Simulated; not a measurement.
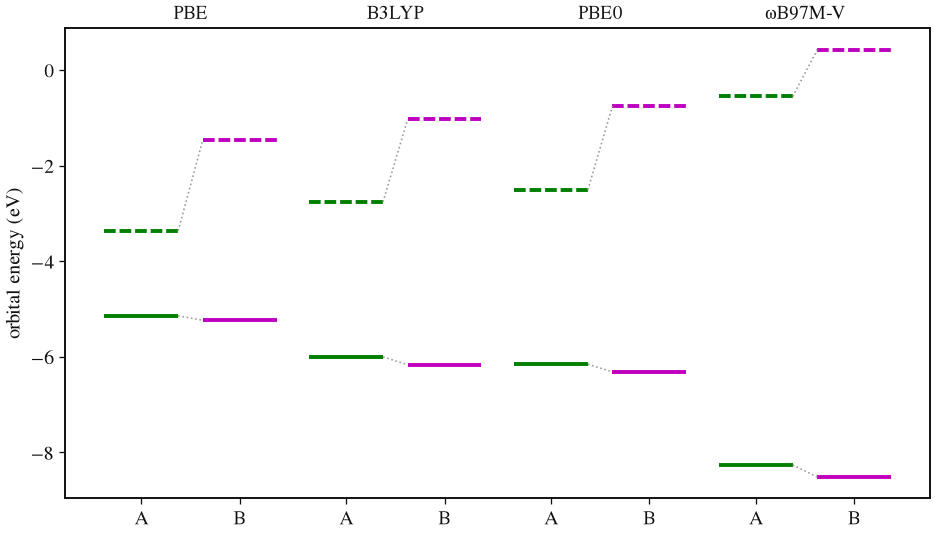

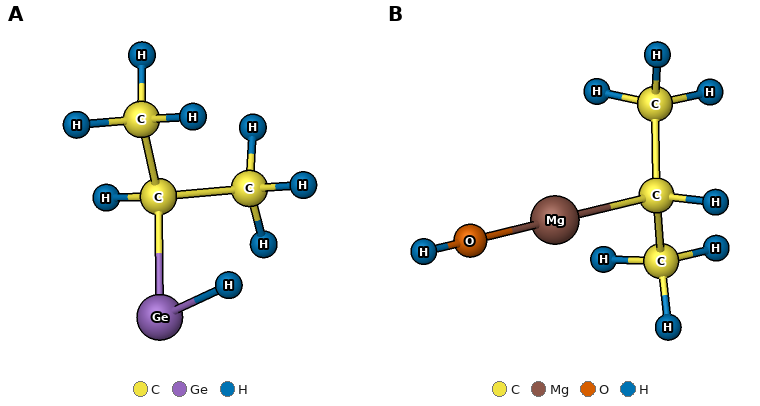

One change: A, C₃H₈Ge (SMILES C[CH](C)[GeH]), becomes B, C₃H₈MgO (SMILES C[CH](C)[Mg][OH]). GeH on C is replaced by MgHO (bound through Mg). HOMO (solid) and LUMO (dashed) computed in def2-TZVPP at PBE0-D4/def2-TZVP geometries, both minima by their frequencies, gas phase. Empty levels above zero depend strongly on the basis.

Q: What does the change do to HOMO and LUMO?

A: PBE: the HOMO falls by 0.09 eV, the LUMO rises by 1.90 eV, and the separation goes from 1.78 to 3.77 eV. B3LYP: the HOMO falls by 0.16 eV, the LUMO rises by 1.73 eV, and the separation goes from 3.24 to 5.13 eV. PBE0: the HOMO falls by 0.16 eV, the LUMO rises by 1.75 eV, and the separation goes from 3.65 to 5.56 eV. ωB97M-V: the HOMO falls by 0.25 eV, the LUMO rises by 0.98 eV, and the separation goes from 7.71 to 8.94 eV.

Q: Do the functionals agree on the effect?

A: They agree on the direction for both levels; the HOMO shift lies between −0.25 and −0.09 eV and the LUMO shift between 0.98 and 1.90 eV, while the separations themselves differ by up to 5.9 eV between functionals.

Caveats: one conformer of each flexible molecule.
